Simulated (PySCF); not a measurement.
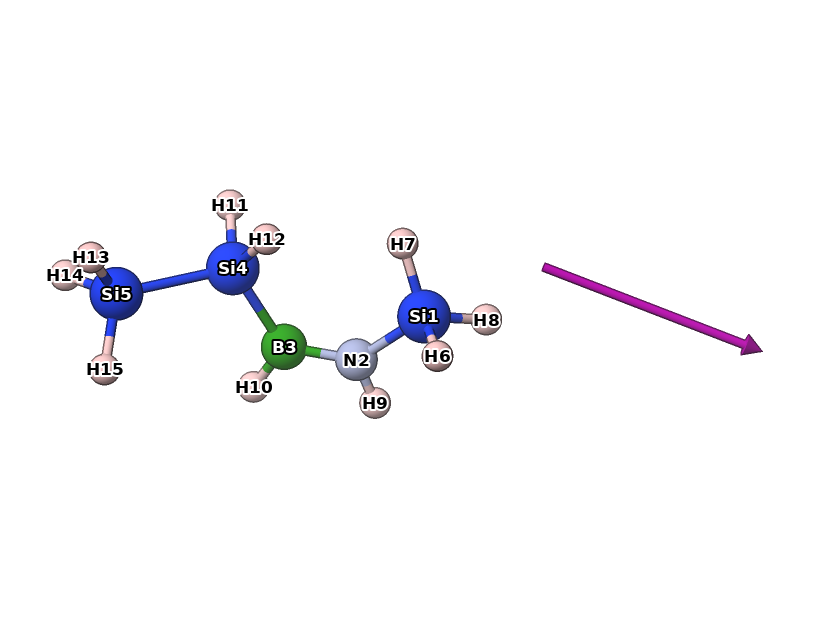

The arrow beside the molecule shows the direction of the dipole moment, from the negative to the positive end (its length means nothing). The geometry was computed by an optimisation with GFN2-xTB. No frequency run is at hand to confirm it as a minimum. Method: CAM-B3LYP/def2-SVPD, gas phase (PySCF 2.14.0).

### Estimate the dipole moment.

2.69 D; it points from the side of H13, H14 to the side of H8 (the outermost atoms at the two ends).

The geometry is semi-empirical. Around B, Si such bond lengths and angles can be off by a tenth of an ångström or more and by several degrees, and values that hang on the shape move with them.

The TDDFT CAM-B3LYP/def2-SVPD run behind this (15 atoms in its input) needed 55 s on one thread of Arm Neoverse N1, with a peak memory of 0.88 GiB. The host was shared with other jobs.
